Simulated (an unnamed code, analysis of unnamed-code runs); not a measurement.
# Charge state 0 of Tl_Ba in BaO (Fm-3m), part 2 of 2

Aim: the structure, spin and electronic states of Tl_Ba in BaO (Fm-3m) with charge 0. The model is a cell of 64 host atoms with 1 Ba taken out and 1 Tl put in.

unnamed code; plane-wave PAW DFT, LDA; relaxation and single points of a defect supercell.

So far: The starting structure; Relaxation, LDA.

### 2. Relaxation, LDA (continued)

Level of this step: plane-wave PAW DFT, LDA; relaxation of all atoms of a defect supercell (unnamed code).

The steps of the relaxation (22 of 24):

| step | energy less that of the first step (eV) | largest force component (eV/Å) |
| --- | --- | --- |
| 1 | 0.0000 | 0.5202 |
| 2 | 0.2540 | 1.0085 |
| 3 | -0.4908 | 0.5213 |
| 4 | -0.8002 | 0.2593 |
| 5 | -0.8612 | 0.1280 |
| 6 | -0.9689 | 0.1846 |
| 8 | -1.1025 | 0.1604 |
| 9 | -1.2644 | 0.1074 |
| 10 | -1.3323 | 0.1423 |
| 11 | -1.3421 | 0.0873 |
| 12 | -1.3560 | 0.0597 |
| 13 | -1.4201 | 0.0579 |
| 14 | -1.4196 | 0.0918 |
| 15 | -1.4328 | 0.0299 |
| 16 | -1.4427 | 0.0469 |
| 17 | -1.4434 | 0.0575 |
| 19 | -1.4329 | 0.2751 |
| 20 | -1.4522 | 0.0093 |
| 21 | -1.4518 | 0.0316 |
| 22 | -1.4529 | 0.0082 |
| 23 | -1.4523 | 0.0306 |
| 24 | -1.4531 | 0.0074 |

Relaxation steps 2, 7, 14, 19, 21, 23 were tried and not accepted.

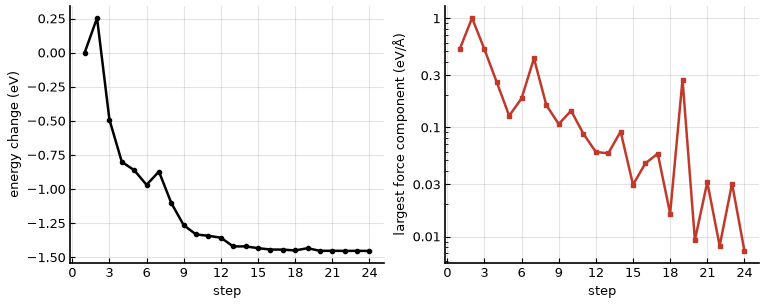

Energy and largest force along the relaxation.

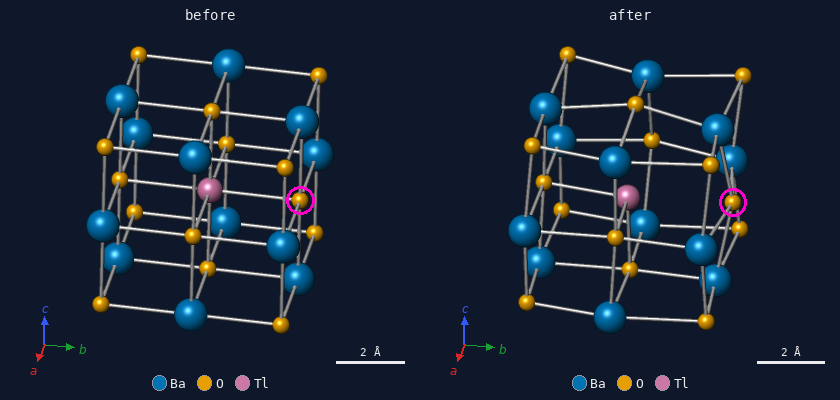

Before and after: the atoms that start within 5 Å of the centre. O62, which moves most, is ringed if it is among them.

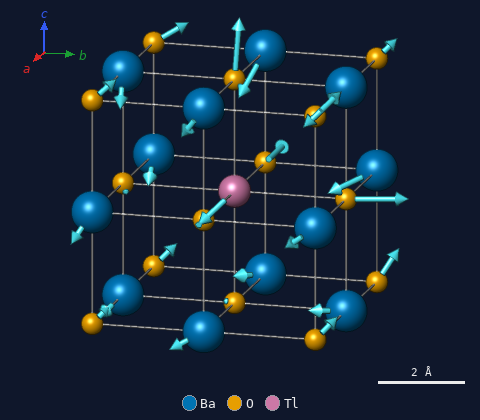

Displacements in the relaxation from the typed sites near the centre, exaggerated, the mean shift taken out; the longest in the cell stands for 0.33 Å.

The atoms that moved most (Å, from the sites as typed, ahead of the random displacement, the mean shift of all atoms taken out):

```
atom      dx      dy      dz  length
 O62  -0.019   0.333   0.019   0.334
 O31  -0.332   0.019   0.019   0.333
 O61  -0.021   0.021   0.330   0.331
Ba27   0.171  -0.071  -0.172   0.253
Ba58   0.071  -0.171  -0.172   0.253
Ba28   0.171  -0.171  -0.071   0.253
Tl57   0.132  -0.132  -0.134   0.230
 O29  -0.149   0.093   0.091   0.197
```

The largest force component ends at 0.0074 eV/Å, within the tolerance of 0.01 eV/Å. The energy fell by 1.45 eV, counted from the randomly displaced start.

Neighbours of Tl57 at the end:

| atom | distance (Å) |
| --- | --- |
| O46 | 2.577 |
| O63 | 2.578 |
| O53 | 2.581 |
| O61 | 3.188 |
| O31 | 3.189 |
| O62 | 3.190 |
| Ba51 | 3.735 |
| Ba34 | 3.735 |
| Ba44 | 3.738 |
| Ba19 | 3.751 |
| Ba50 | 3.751 |
| Ba42 | 3.754 |
| Ba59 | 3.754 |
| Ba60 | 3.755 |
| Ba12 | 3.755 |
| Ba28 | 3.788 |

### 3. Levels and charges at this geometry

The relaxed structure is kept and the sampling changed to a 2×2×2 shifted mesh. This run also reports how far each state near the gap is spread, and the spin density at the nuclei.

The sampling is now a 2×2×2 shifted mesh.

q0_M1.point/input.yaml reads:

```yaml
crystal:
  checkpoint: "../q0_M1.relax_smeared.run"
  host: checkpoint
basis:
  ecutwfc: 420
  xc_grid: 2
hamiltonian:
  xc: lda
kpoints:
  mp_grid: { grid: [2, 2, 2], shift: [0.5, 0.5, 0.5] }
magnetization:
  spin_polarized: true
  initial_magnetization: 1
  spin_locking: { lock_magnetization: hard }
scf:
  occupations: { method: fermi_dirac, width: 0.01 }
  max_iter: 100
output:
  forces: true
  eigenvalues: true
  charged_corrections:
    epsilon: 4.31
    static_epsilon: 77.09
    defect_position: [0.5, 0.5, 0.5]
  eigenstates: { localisation: true }
  populations: true
  efg: {}
  band_densities: [{ bands: [v1, v1] }, { bands: [c1, c1] }]
  write_density: true
  write_potential: true
  volumetric_format: npy
checkpoint:
  write: "../q0_M1.point.run"
  compress: false
  write_wavefunctions: false
  write_every: 100000
```

Run with:

```console
> dft run input.yaml --threads 4 --pin off --max-ram 14131MiB --backend cpu --events-out ev --progress --plain --runs-dir out
```

Numbers of over 12 decimals in the logs are rounded to 6 here.

What it wrote:

```text
[...]
crystal.checkpoint: the structure is that of <dir>, a `relax` run, at its step 24: its result, under lda at a charge of 0 e; 64 atoms read, 0 with a starting moment; no density is read with it (checkpoint.read); crystal.structure_sha256 for this input is
Ba, Tl: output.efg is read without spin–orbit coupling, which moves field gradients at and beside such atoms by some per cent and up to a factor of two; PAW files take it under magnetization.noncollinear and magnetization.spin_orbit
[...]
Crystal: 64 atoms, lattice volume = 1283.683 Å³
Basis set: ecut = 420 eV, 25173 PW (Γ), exchange–correlation on 150×150×150 points (8 copies of the dense FFT grid, shifted against one another)
Bands: 322, of which v1, the nominal top of the filled ones, is band 258 counted from 1 (257 counted from 0)
Symmetry: 1 space group operations
[...]
k-points: 4 of 8 (time reversal used)
[...]
Starting moments: Σ|m| = 1 μB on 64 of 64 sites
[...]
SCF iter   1: F=—  HF=-208187.796984 eV  |F-HF|=—  |Δ(HF+E_count)|=         —  Δρ=5.03e-2 (↑4.93e-2 ↓5.03e-2)  dr2=1.16e2  dr2_m=8.71e-2  M=1.000 μB ∫|m|=1.103 μB  β_m=0.30  ethr=3.10e-3  ⟨swp⟩=7.0  Hψ=11792  notcnv=0  defer=342
[...]
spin=Collinear: Resta preconditioning applied to the charge; magnetization (m = ρ↑ − ρ↓) channel mixes plain (no charge-response kernel on spin).
SCF iter   2: F=—  HF=-208166.520952 eV  |F-HF|=—  |Δ(HF+E_count)|=    2.13e1  Δρ=1.24e-2 (↑1.14e-2 ↓1.24e-2)  dr2=1.04e1  dr2_m=7.01e-2  M=1.000 μB ∫|m|=1.111 μB  β_m=0.32  ethr=3.10e-3  ⟨swp⟩=3.0  Hψ=4884  notcnv=0  defer=464
[...]
SCF iter  18: F=-208164.622270 eV  HF=-208164.622270 eV  |F-HF|=2.44e-9  |Δ(HF+E_count)|=   2.24e-9  Δρ=3.29e-7 (↑2.10e-7 ↓3.29e-7)  dr2=3.48e-9  dr2_m=4.61e-10  M=1.000 μB ∫|m|=1.122 μB  ethr=1.23e-11  ⟨swp⟩=6.0  Hψ=12673  notcnv=0
SCF 1 converged in 18 iterations: F = -208164.622270 eV  dr2 = 3.48e-9
[...]
SCF converged after 18 iterations
[...]
Magnetization: 1.0000 μB (258.0000 up, 257.0000 down)
Absolute magnetization: 1.1092 μB (∫|ρ↑−ρ↓|, with the PAW one-centre terms)
[...]
Per-site moments (μB) at R_I (Å): [(0.00239538, 1.055369), (0.00135673, 1.053472), (0.000937806, 1.046122), [... 61 left out ...]
Free energy (F): -208164.622270 eV
[...]
Internal energy: -208164.610260 eV  (E = F + TS)
E sigma→0 (E₀):  -208164.616265 eV
Entropy (-TS):   -0.012010 eV (-0.188 meV/atom)
Fermi energy:    8.743223 (↑ 10.079257, ↓ 8.742164) eV
[...]
--- Forces (eV/Å), atoms counted from 1 ---
  atom   1  Ba    -0.19093644     0.18862234     0.18556179
  atom   2  Ba    -0.21781365     0.08555676     0.07938536
  [... 24 atoms left out ...]
  atom  27  Ba    -0.41327290     0.05778939     0.41599273
  atom  28  Ba    -0.41598973     0.41783938     0.05741452
  [... 2 atoms left out ...]
  atom  31  O      0.53576236    -0.01590635    -0.01484950
  [... 14 atoms left out ...]
  atom  46  O      0.02494346     0.53796865    -0.02114226
  [... 6 atoms left out ...]
  atom  53  O      0.02628953    -0.02550141     0.54056118
  [... 3 atoms left out ...]
  atom  57  Tl     0.37386265    -0.37506214    -0.36613165
  atom  58  Ba    -0.05760725     0.41291082     0.41622266
  [... 2 atoms left out ...]
  atom  61  O      0.01737477    -0.01725736    -0.53672665
  atom  62  O      0.01619664    -0.53606143    -0.01483069
  atom  63  O     -0.53775918    -0.02456587    -0.02249623
  [... 1 atom left out ...]
  max |Σ_I F_I| component: 6.01e-6 eV/Å
--- PAW observables at the nuclei: V_zz in 10²¹ V/m², potentials from the cell's mean, atoms counted from 1 ---
  [... 52 lines on atoms farther from the defect left out ...]
  atom  27  Ba V_zz =   +10.258034   η = 0.5239   by run symmetry: allowed
            electrostatic potential = -9626.818500 V   contact ρ = 2057500.929967 e/Å³   contact ρ_s (e/Å³): all electrons -0.095652, valence -0.095178
  atom  28  Ba V_zz =   +10.184132   η = 0.5427   by run symmetry: allowed
[...]
atom  31  O  V_zz =    +2.724350   η = 0.0228   by run symmetry: allowed
[...]
atom  46  O  V_zz =    +6.641630   η = 0.0159   by run symmetry: allowed
[...]
atom  53  O  V_zz =    +6.622733   η = 0.0169   by run symmetry: allowed
[...]
atom  57  Tl V_zz =    -0.380643   η = 0.6598   by run symmetry: allowed
[...]
atom  58  Ba V_zz =   +10.261601   η = 0.5245   by run symmetry: allowed
[...]
atom  61  O  V_zz =    +2.744030   η = 0.0224   by run symmetry: allowed
[...]
atom  62  O  V_zz =    +2.720727   η = 0.0220   by run symmetry: allowed
[...]
atom  63  O  V_zz =    +6.640403   η = 0.0160   by run symmetry: allowed
[...]
--- Band table (eV; the first three rows and the last of 8) ---
[...]
[... further k-points left out ...]
--- Löwdin populations: 64 sites ---
  site symbol       q [e]    m [muB]
     0     Ba      8.2886     0.0015
     1     Ba      8.2870     0.0010
  [... 24 atoms left out ...]
    26     Ba      8.2773    -0.0001
    27     Ba      8.2773    -0.0001
  [... 2 atoms left out ...]
    30      O      7.2448     0.1026
  [... 14 atoms left out ...]
    45      O      7.1389     0.1071
  [... 6 atoms left out ...]
    52      O      7.1400     0.1073
  [... 3 atoms left out ...]
    56     Tl     13.0950     0.1051
    57     Ba      8.2773    -0.0001
  [... 2 atoms left out ...]
    60      O      7.2445     0.1025
    61      O      7.2448     0.1026
    62      O      7.1391     0.1072
  [... 1 atom left out ...]
  spilling = 0.023081 (of n_electrons = 515.000000)
--- Band densities, each state counted as filled ---
  window                                       electrons  max residual (eV)  cut levels
  bands: [v1, v1]                    1.000000 + 1.000000             2.7e-8           1
  bands: [c1, c1]                    1.000000 + 1.000000             3.7e-5           0
```

Run time: 7.7 min. Hardware: 4 threads of Arm Neoverse V1, shared host; peak memory 7.5 GiB.

Under LDA at a 2×2×2 shifted mesh the largest force component on this structure is 0.54 eV/Å, so it isn't at rest in these settings.

States next to the filling edge at the first k-point, on the run's own zero (eigenstates.tsv). The participation number counts the atoms that a state is spread over, of 64; bands count from 0.

```csv
spin,band,energy (eV),occupation,participation,largest share on,share
down,251,8.549,1.00,30.8,O23,0.05
down,252,8.566,1.00,31.1,O40,0.07
down,253,8.582,1.00,25.7,O39,0.07
down,254,8.696,0.99,26.6,O6,0.09
down,255,8.713,0.95,22.8,O39,0.11
down,256,8.724,0.86,23.1,O6,0.09
down,257,8.752,0.26,9.5,Tl57,0.16
down,258,11.456,0.00,57.6,Ba58,0.04
down,259,11.496,0.00,60.6,Ba42,0.02
down,260,11.544,0.00,57.2,Ba28,0.04
down,261,11.791,0.00,52.6,Tl57,0.05
up,252,8.546,1.00,18.8,Tl57,0.11
up,253,8.555,1.00,37.3,O39,0.05
up,254,8.566,1.00,26.1,O39,0.07
up,255,8.681,1.00,26.7,O5,0.08
up,256,8.697,1.00,22.7,O39,0.11
up,257,8.705,1.00,23.6,O6,0.09
up,258,11.445,0.00,56.4,Ba58,0.04
up,259,11.491,0.00,60.7,Ba42,0.02
up,260,11.536,0.00,56.0,Ba28,0.04
up,261,11.775,0.00,47.3,Tl57,0.07
up,262,11.824,0.00,39.3,Tl57,0.09
```

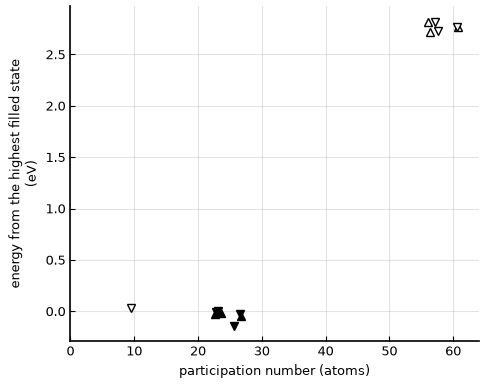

States next to the filling edge at the first k-point: energy against spread. Filled marks are occupied, open marks empty; triangles up and down are the spins.

Valence electrons by atom (Löwdin), nearest atoms first, with the excess over far atoms of the same element, which can also hold differences between inequivalent host sites (the log counts sites from 0):

```csv
atom,distance from the centre (Å),electrons,excess
Tl57,0.23,13.095,-
O46,2.70,7.139,-0.172
O53,2.71,7.140,-0.171
O63,2.71,7.139,-0.171
O31,3.04,7.245,-0.066
O61,3.05,7.244,-0.066
O62,3.05,7.245,-0.066
Ba27,3.60,8.277,-0.011
```

The largest moments in the atoms' spheres: O53 0.10, O63 0.10, O46 0.10, O62 0.10, O31 0.10, O61 0.10 μB.

Contact couplings A = (2/3) μ0 ge μB gN μN ρs / (2S h), for each element's most abundant magnetic isotope:

```
atom  isotope  distance from the centre (Å)  contact spin density (e/Å³)  A (MHz)
Tl57    205Tl                          0.23                         63.4  24635.6
Ba41    137Ba                          5.39                        0.262     19.4
Ba25    137Ba                          5.40                        0.262     19.4
Ba49    137Ba                          5.39                        0.258     19.1
 O63      17O                          2.71                        0.111    -10.0
 O53      17O                          2.71                        0.111    -10.0
 O46      17O                          2.70                        0.111    -10.0
 O31      17O                          3.04                       0.0909     -8.2
 O61      17O                          3.05                       0.0909     -8.2
 O62      17O                          3.05                       0.0909     -8.2
```

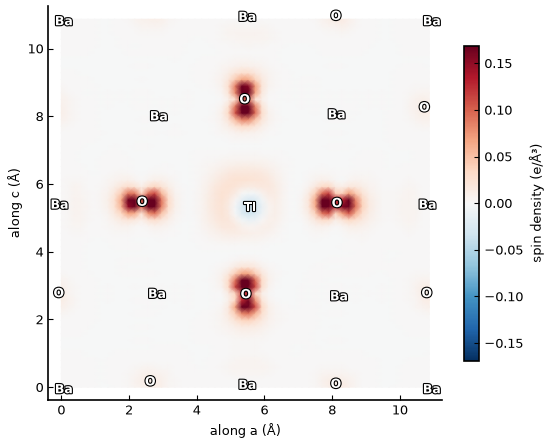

Spin density in the ac plane at fractional y = 0.500, through the centre, with atoms of Ba and O and Tl within 0.45 Å of it.

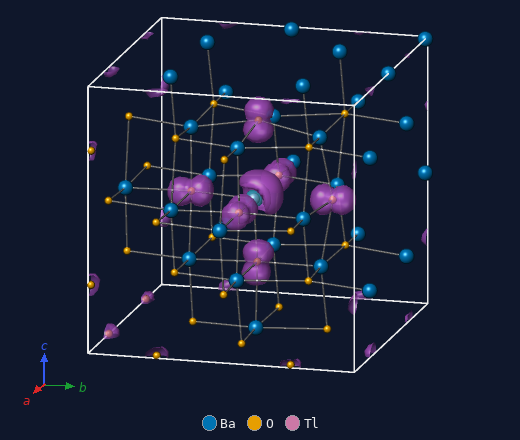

Surfaces of spin density = ±0.016 e/Å³, which hold about 50 % of the integral of its size. The two colours are the two signs. Bonds to atoms that aren't drawn are left out.

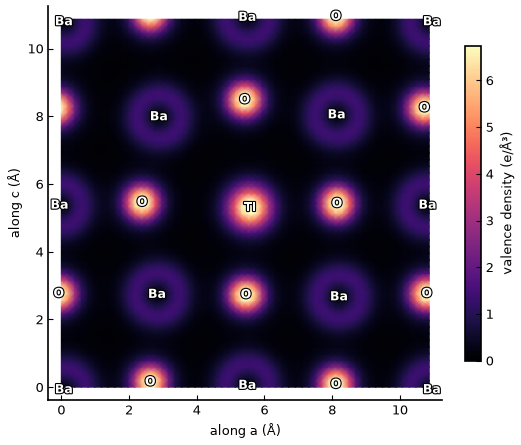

Valence density in the ac plane at fractional y = 0.500, through the centre, with atoms of Ba and O and Tl within 0.45 Å of it. It is the smooth field of the valence electrons, not physical close to the nuclei.

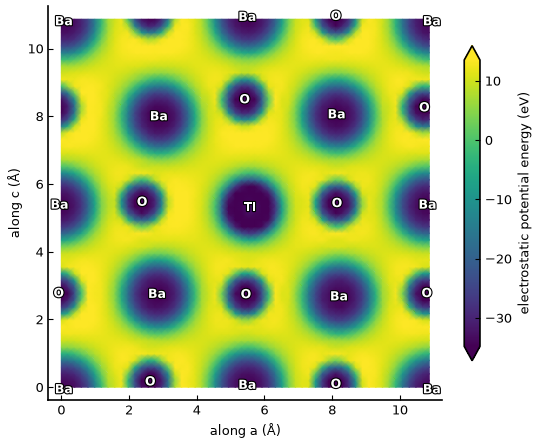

Electrostatic potential energy in the ac plane at fractional y = 0.500, through the centre, with atoms of Ba and O and Tl within 0.45 Å of it. With pseudopotentials it is smooth inside the atoms' cores, unlike the true potential.

### 4. Outcome

* charge: 0
* total moment: 1.00 μB, locked in the input
* energy gained in the first finished relaxation of this state as set up: 1.45 eV, from the randomly displaced start
* largest displacement from the ideal sites: 0.33 Å
* neighbours of Tl57: O 2.58, O 2.58, O 2.58, O 3.19, O 3.19, O 3.19 Å
* move of Tl57 off its site: 0.23 Å
* states at the filling edge: filled in part
* largest moment in an atom's sphere: 0.10 μB on O53; 5 others come within a tenth of that

At charge 0 the cell relaxes by 1.45 eV from its start (a figure that depends in part on that start) in its first finished relaxation; after the last one (LDA) atoms stand up to 0.33 Å from the ideal sites. The energy fell by 1.453 eV from the randomly displaced start; against the sites as typed, O62 ends farthest off, by 0.33 Å, once the mean shift is taken out. Under LDA at a 2×2×2 shifted mesh, some levels at the filling edge are filled in part, under a smearing of 0.01 eV. Keep in mind: the static dielectric constant is over ten times the electronic one, which points to a soft mode and may be far too large; LDA makes the gap too small and tends to spread out bound carriers; spin–orbit coupling, which can matter with heavy atoms, is left out; force components of up to 0.54 eV/Å remain in a run at the final settings.

[Logs are printed without paths, hosts, clocks, repeated set-up lines and the standing remarks that a program may print on its own settings, such as how far it seeks lower states.]

[Hosts, paths, dates, database ids (printed as entryN), source tags and the programs' standing remarks are cut or masked in the printed files.]

[A defect's name tells the site on which it was built; relaxed atoms can leave that site.]

[For some hosts the program warned that the k-mesh of the response run may be too coarse for force constants and the static dielectric constant; such warnings are not shown here.]
